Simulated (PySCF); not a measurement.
EPR calculation of C6H5F2O2

- system: C6H5F2O2, multiplicity 2
- method: UKS B3LYP, pcH-1 on C F H O, non-relativistic, mean-field spin-orbit, GIAO (PySCF 2.14.0)

It belongs to a series of runs on one base structure; here: H removed from sp2 C.

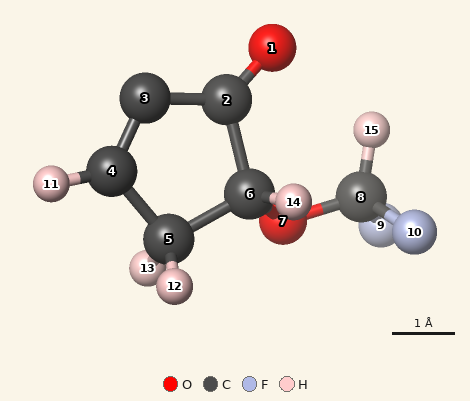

Figure 1. The structure (ball-and-stick view, seen at a tilt; atoms are numbered from 1 in the order of the input). Bond lengths as drawn: C–C 1.32 to 1.58 Å, C–F 1.34 to 1.36 Å, C–H 1.08 to 1.10 Å and C–O 1.20 to 1.41 Å.

### Input file
```
{"job": {"kind": "epr", "basis": "pcH-1"}, "charge": 0, "multiplicity": 2}
O     -0.246596     2.234745     0.548602
C     -0.771877     1.164649     0.433514
C     -2.136785     0.728760     0.416245
C     -2.302760    -0.546519     0.099435
C     -0.991718    -1.236631    -0.160411
C      0.042886    -0.182363     0.256786
O      1.043558    -0.074981    -0.729135
C      2.146161     0.645564    -0.391120
F      2.947227     0.679454    -1.459041
F      2.844991     0.020171     0.595301
H     -3.238635    -1.069310     0.017846
H     -0.894443    -2.172218     0.390444
H     -0.874377    -1.451151    -1.224289
H      0.483259    -0.409124     1.237245
H      1.944695     1.676943    -0.053336
```

The first line tells a small driver script what to run in PySCF; the rest is the geometry in Å.

Run on 1 CPU thread, shared host.

Command:
```bash
OMP_NUM_THREADS=1 python <driver script> task.json out
```

### Log
```
UKS, coarse grid
  cycle   1  E = -581.44134908  |g| = 8.56e-01
  cycle   2  E = -580.38776426  |g| = 1.81e+00
  cycle   3  E = -581.59935752  |g| = 4.67e-01
  cycle   4  E = -581.69384985  |g| = 5.81e-02
  cycle   5  E = -581.69461554  |g| = 4.66e-02
  cycle   6  E = -581.69563586  |g| = 1.96e-02
  cycle   7  E = -581.69587797  |g| = 6.33e-03
  cycle   8  E = -581.69591998  |g| = 2.98e-03
  cycle   9  E = -581.69593576  |g| = 1.27e-03
  cycle  10  E = -581.69593809  |g| = 7.80e-04
UKS, final grid
  cycle   1  E = -581.69599359  |g| = 1.07e-03
  cycle   2  E = -581.69599321  |g| = 1.78e-03
  cycle   3  E = -581.69599429  |g| = 1.99e-04
  cycle   4  E = -581.69599437  |g| = 1.88e-04
  cycle   5  E = -581.69599445  |g| = 1.27e-04
  cycle   6  E = -581.69599446  |g| = 1.94e-05
  cycle   7  E = -581.69599446  |g| = 1.18e-05
E = -581.69599446 Eh   <S^2> = 0.7579 (exact 0.7500)
g shifts (ppm)      1          2          3
  rmc          -171       -171       -171
  gc             38         14        -18
  oz_so        -284         86        827
  total        -418        -72        638
hyperfine (MHz)  atom isotope    a_iso     a_fc   dipolar eigenvalues
    0   17O      -1.95      -1.95     -4.43      0.32      4.11
    1   13C      14.80      14.80     -9.26     -7.27     16.53
    2   13C     382.61     382.61    -76.14    -59.04    135.18
    3   13C      21.44      21.44    -18.33      1.42     16.91
    4   13C      44.02      44.02     -6.65     -5.01     11.66
    5   13C      61.52      61.52     -8.38     -7.17     15.55
    6   17O      -1.74      -1.74     -8.66      4.05      4.61
    7   13C      -1.10      -1.10     -0.37     -0.28      0.65
    8   19F       0.68       0.68     -0.93     -0.19      1.12
    9   19F       0.92       0.92     -1.96     -0.58      2.54
   10    1H      47.56      47.56     -6.11     -4.82     10.93
   11    1H      -9.86      -9.86     -3.61     -1.67      5.28
   12    1H      -6.09      -6.09     -3.38     -1.22      4.60
   13    1H       6.96       6.96     -4.18     -1.34      5.52
   14    1H       1.98       1.98     -1.31     -0.92      2.23
```

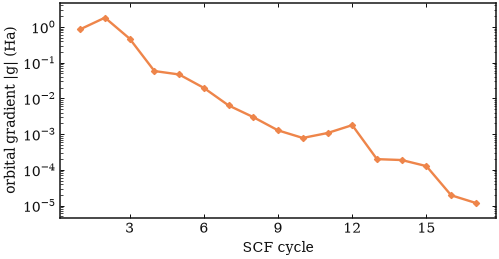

Figure 2. Convergence of the self-consistent field: orbital gradient |g| against the SCF cycle. All cycles printed in the log are drawn one after another.

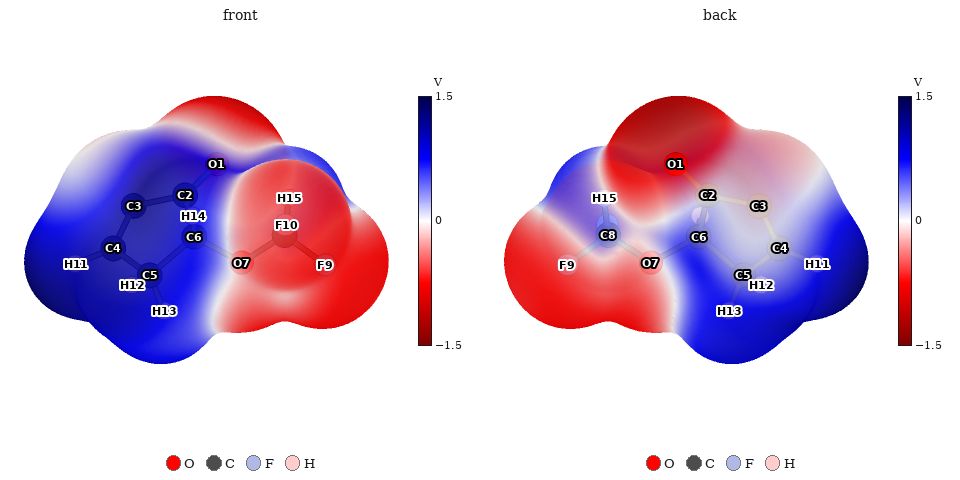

Figure 3. The electrostatic potential painted on the density surface at 0.001 e/bohr³, seen at a tilt and from behind; red is negative and blue positive.

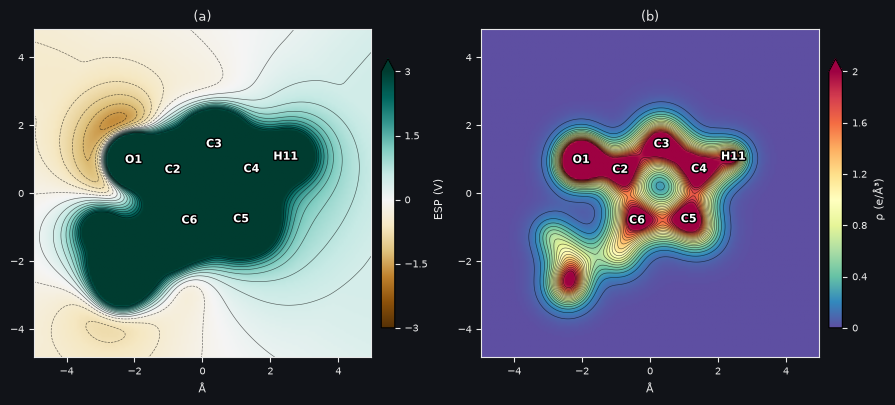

Figure 4. (a) molecular electrostatic potential; (b) electron density on the plane of atoms C5, C4 and H11. Atoms in the plane: O, C and H. C–C (1.43 Å): ρ is about 1.9 e/Å³ halfway.

### Key numbers

| quantity | value |
| --- | --- |
| outcome | converged |
| total energy | −581.695994 hartree |
| ⟨S²⟩ | 0.758 |
| isotropic g | 2.0024 |
| wall time | 1.9 min |
| peak memory | 0.98 GiB |

Hardware used: one thread of Arm Neoverse V1. The machine was shared with other jobs.
